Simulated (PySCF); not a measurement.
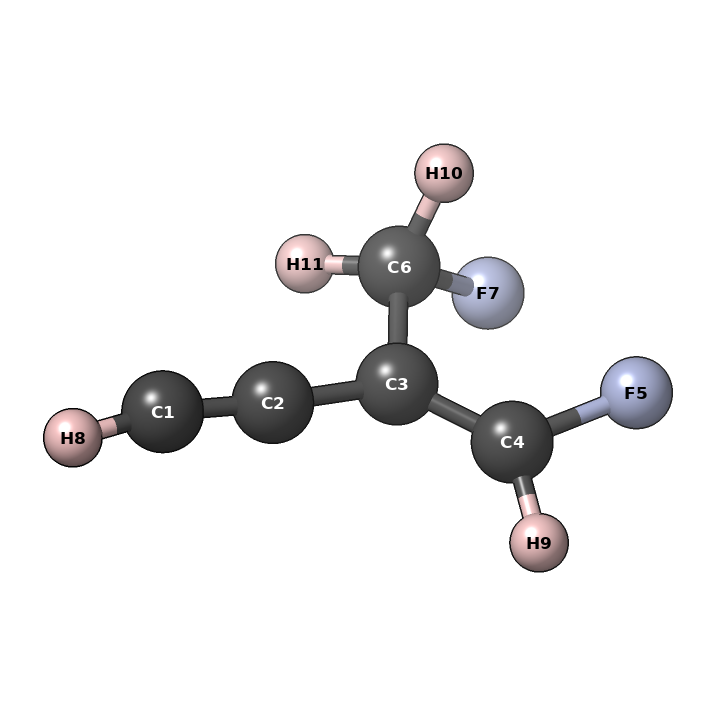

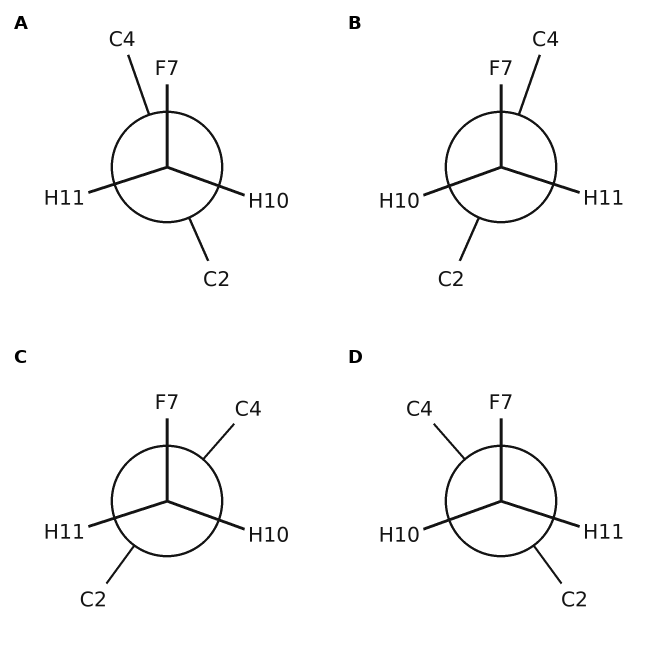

Atoms fade into the background with distance from the viewer. Bonds that would overlap in a projection are set slightly apart. Geometry: a frame of a GFN2-xTB molecular-dynamics simulation, not a minimum.

**Which Newman projection shows the view along C6–C3, with C6 in front?**

C. The torsion angle F7–C6–C3–C4 is 41°, synclinal (gauche).

Timing: the PBE0/pcSseg-1 NMR shielding run behind this (11 atoms in its input) needed 27 s (wall time) on one thread (processor not recorded).
